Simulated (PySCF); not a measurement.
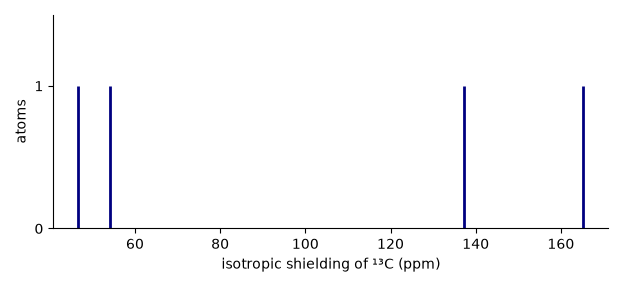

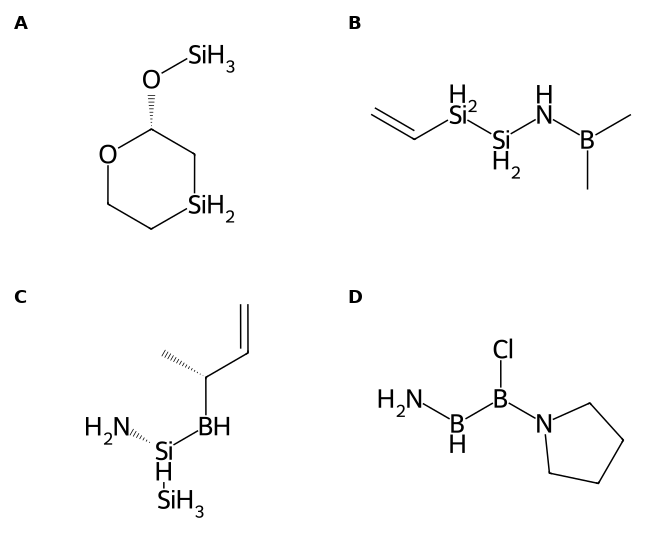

The sticks are computed shieldings of one of the molecules, for one fixed geometry (GFN2-xTB) with near-equal lines merged to their mean. Low shielding means a high chemical shift. Method: GIAO PBE0/pcSseg-1 NMR shielding, non-relativistic, gas phase (PySCF 2.14.0).

> Match the spectrum to a structure.

C, `C=C[C@@H](C)B[Si@@H](N)[SiH3]`. Its 4 C atoms give lines at 46.7, 54.1, 137.3, 165.2 ppm.

The geometry is semi-empirical. Around B, Si such bond lengths and angles can be off by a tenth of an ångström or more and by several degrees, and values that hang on the shape move with them.

Timing: 4 timed runs behind this (PBE0/pcSseg-1 NMR shielding; inputs of 20 to 22 atoms) took 80 to 99 s of wall time each, on one thread of Arm Neoverse N1. The hosts were shared with other jobs.
